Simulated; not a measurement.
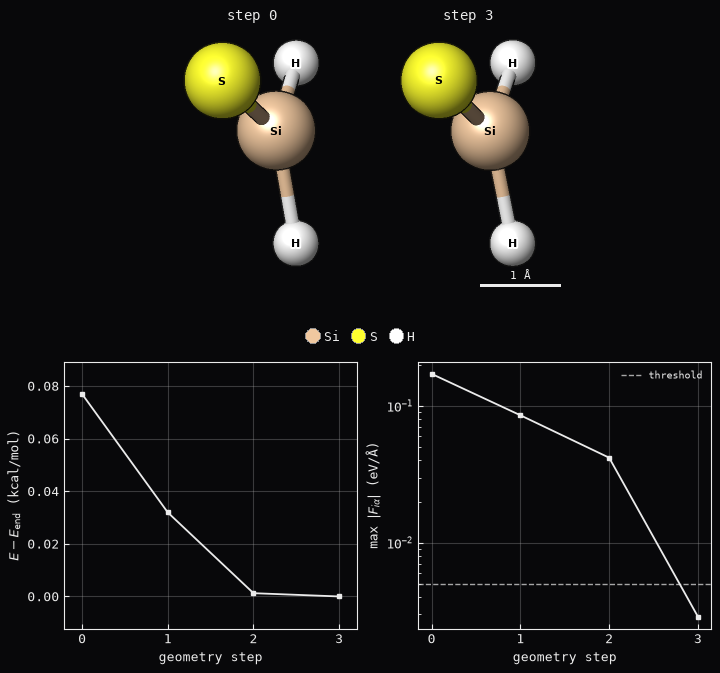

First and last geometry of a relaxation of SiH2S, with the history of the run. Style: ball-and-stick. Shown from a free direction.

It is one of the separated products of a reaction.

These are results of RKS PBE0-D4/def2-TZVP, not measurements.

Input
```yaml
crystal:
  periodic: [false, false, false]
  atoms:
    - {symbol: Si, position_ang: [-1.433324, 1.652739, 0.739542]}
    - {symbol: S, position_ang: [-2.902553, 0.506035, 0.200218]}
    - {symbol: H, position_ang: [-0.850377, 1.714367, 2.103172]}
    - {symbol: H, position_ang: [-0.787984, 2.671497, -0.127496]}
basis:
  gaussian: {orbitals: def2-TZVP}
hamiltonian: {xc: pbe0, dispersion: d4}
relax: {f_tol: 0.005, max_steps: 200}
```

Launched with:
```bash
dft run in.yaml --threads 4 --pin off --events-out ev --progress --plain --max-ram 9574MiB
```

Did the run converge, and what did it change?

It converged. The largest move after the best rigid fit is that of Si1, 0.026 Å. By element the largest moves are Si 0.026 Å, H 0.010 Å, S 0.008 Å. Over 3 geometry steps the energy falls by 0.08 kcal/mol. The largest force component goes from 0.17 to 0.0029 eV/Å. The run took 1.9 s on 4 threads of Arm Neoverse V2, with other jobs on the host.
